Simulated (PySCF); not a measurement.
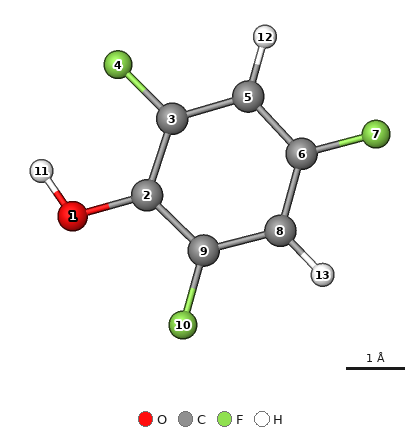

Fig. 1: The input geometry (ball-and-stick view, seen at a tilt; atoms are numbered from 1 in the order of the input).

**NMR shielding calculation of C₆H₃F₃O**

C₆H₃F₃O (2,4,6-trifluorophenol), computed with GIAO KT2/def2-SVP NMR shielding, non-relativistic, gas phase (PySCF 2.14.0).

Some settings of this run were made unusual or wrong on purpose. The geometry comes from this level: GFN2-xTB. Figures and captions count atoms from 1; the log counts them from 0 in places.

### The input
```
{"job": {"kind": "nmr", "xc": "KT2", "basis": "def2-SVP", "pop": false, "scf": {"guess": "random", "max_cycle": 59}}, "charge": 0, "multiplicity": 1}
O      2.450280     0.374345    -0.351277
C      1.126450     0.199043    -0.172617
C      0.581994    -0.975517     0.348522
F      1.450933    -1.959604     0.679625
C     -0.771168    -1.169042     0.535697
C     -1.620498    -0.135615     0.183996
F     -2.942887    -0.292205     0.352882
C     -1.145315     1.054358    -0.338070
C      0.217337     1.206592    -0.509181
F      0.681672     2.357373    -1.013513
H      2.929300    -0.416991    -0.067870
H     -1.144798    -2.094018     0.941768
H     -1.817689     1.851767    -0.607690
```

The first line tells a small driver script what to run in PySCF; the rest is the geometry in Å.

Launch command:
```bash
OMP_NUM_THREADS=1 python <driver script> task.json out
```

### Output
```
start from random orthonormal orbitals
final grid: 129384 points
cycle   1  E = -579.6814198158  dE = -3.487e+02  |g| = 9.583e+00  |ddm| = 3.229e+03
cycle   2  E = -453.3339130406  dE =  1.263e+02  |g| = 1.688e+01  |ddm| = 4.085e+02
cycle   3  E = -579.8004590500  dE = -1.265e+02  |g| = 7.630e+00  |ddm| = 3.896e+02
cycle   4  E = -476.3119883344  dE =  1.035e+02  |g| = 1.533e+01  |ddm| = 1.500e+02
cycle   5  E = -596.6515479175  dE = -1.203e+02  |g| = 6.231e+00  |ddm| = 1.074e+02
cycle   6  E = -612.4034505700  dE = -1.575e+01  |g| = 2.569e+00  |ddm| = 1.982e+01
cycle   7  E = -612.4168856061  dE = -1.344e-02  |g| = 2.430e+00  |ddm| = 5.412e+00
cycle   8  E = -613.6860836092  dE = -1.269e+00  |g| = 6.192e-01  |ddm| = 3.271e+00
cycle   9  E = -613.7176885961  dE = -3.160e-02  |g| = 4.485e-01  |ddm| = 1.229e+00
cycle  10  E = -613.7527597108  dE = -3.507e-02  |g| = 2.357e-01  |ddm| = 7.519e-01
cycle  11  E = -613.7652155245  dE = -1.246e-02  |g| = 8.167e-02  |ddm| = 3.390e-01
cycle  12  E = -613.7664002839  dE = -1.185e-03  |g| = 4.432e-02  |ddm| = 1.423e-01
cycle  13  E = -613.7669317065  dE = -5.314e-04  |g| = 1.273e-02  |ddm| = 6.908e-02
cycle  14  E = -613.7669748509  dE = -4.314e-05  |g| = 2.238e-03  |ddm| = 1.699e-02
cycle  15  E = -613.7669757683  dE = -9.174e-07  |g| = 1.114e-03  |ddm| = 4.638e-03
cycle  16  E = -613.7669760444  dE = -2.760e-07  |g| = 4.145e-04  |ddm| = 1.940e-03
cycle  17  E = -613.7669760137  dE =  3.063e-08  |g| = 5.291e-04  |ddm| = 1.141e-03
cycle  18  E = -613.7669760896  dE = -7.585e-08  |g| = 6.375e-05  |ddm| = 6.422e-04
cycle  19  E = -613.7669760903  dE = -7.501e-10  |g| = 2.524e-05  |ddm| = 1.402e-04
converged SCF energy = -613.7669760903

GIAO shielding tensors (ppm)
atom      isotropic    diamagn.    paramagn.     s11        s22        s33       span
  0 O      262.925     376.292    -113.367    227.364    230.437    330.975    103.611
  1 C       70.889     263.626    -192.736     34.544     43.499    134.625    100.080
  2 C       49.477     259.077    -209.600      6.111     43.485     98.835     92.724
  3 F      328.101     472.086    -143.985    258.756    308.485    417.061    158.305
  4 C      105.668     253.184    -147.516     54.619     91.185    171.200    116.581
  5 C       49.235     257.453    -208.218     -7.409     52.975    102.139    109.547
  6 F      297.014     470.284    -173.270    225.441    299.964    365.637    140.196
  7 C      103.290     252.234    -148.944     51.076     89.675    169.119    118.043
  8 C       50.718     254.567    -203.849      9.246     41.356    101.553     92.307
  9 F      307.640     468.249    -160.609    229.064    277.299    416.556    187.492
 10 H       27.700      30.902      -3.203     18.113     28.448     36.538     18.425
 11 H       25.330      32.826      -7.496     22.072     26.459     27.458      5.386
 12 H       25.300      32.158      -6.858     22.112     26.354     27.433      5.321
```

### Outcome

```csv
quantity,value
outcome,converged
total energy,−613.766976 hartree
HOMO,−5.60 eV
LUMO,−1.27 eV
dipole moment,1.33 D
"isotropic shielding, O",262.9 ppm
"isotropic shielding, C",49.2 to 105.7 ppm
"isotropic shielding, F",297.0 to 328.1 ppm
"isotropic shielding, H",25.3 to 27.7 ppm
hardware,"1 CPU thread, shared host"
wall time,42 s
peak memory,0.79 GiB
```

Some settings of this run were drawn to be unusual or wrong. It converged; results that depend on the unusual settings are not reference values.

Hardware used: one thread of Arm Neoverse V1. The machine was shared with other jobs.
